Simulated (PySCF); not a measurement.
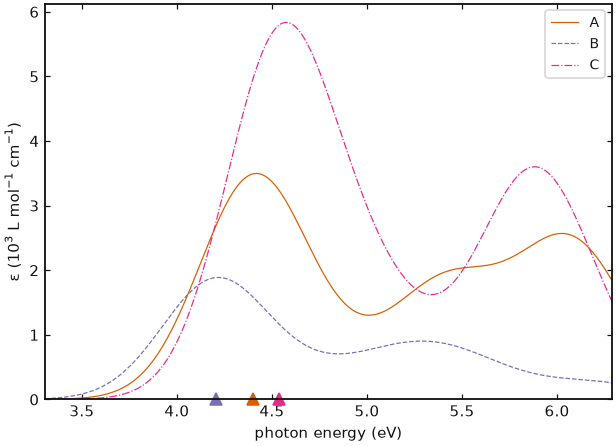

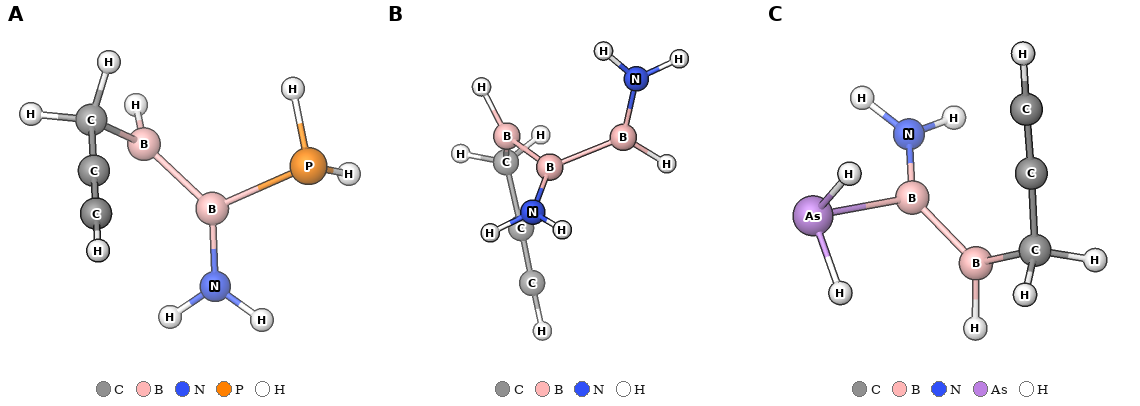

Related molecules: A is C₃H₈B₂NP, SMILES C#CCBB(N)P; B is C₃H₉B₃N₂, SMILES C#CCBB(N)BN; C is C₃H₈AsB₂N, SMILES C#CCBB(N)[AsH2]. Vertical TDDFT absorption, PBE0/def2-SVPD with PySCF 2.14.0, at a GFN2-xTB geometry (no frequency check); Gaussians of 1/e half-width 0.40 eV, triangles mark S1, and the range ends where the computed states of one molecule run out.

Question: How does the lowest singlet move?

Answer: A: 4.40 eV (f = 0.083, mainly HOMO → LUMO (90 %)); B: 4.20 eV (f = 0.046, mainly HOMO → LUMO (97 %)); C: 4.54 eV (f = 0.134, mainly HOMO → LUMO (89 %)). From A to B it shifts 0.20 eV to the red. From A to C it shifts 0.14 eV to the blue.

Question: And the brightest state of each within the range drawn?

Answer: A: S1 at 4.40 eV, f = 0.08; B: S1 at 4.20 eV, f = 0.05; C: S1 at 4.54 eV, f = 0.13.

Caveats, for all or some of the runs: core orbitals are frozen in the response; one conformer of a flexible molecule; the tight-binding geometry is rougher than a DFT one and adds to the error.

Run times: 3 timed runs behind this (TDDFT PBE0/def2-SVPD; inputs of 15 to 17 atoms) needed 35 to 56 s of wall time each, on one thread of Arm Neoverse V1. The hosts were shared, so the times are rough.
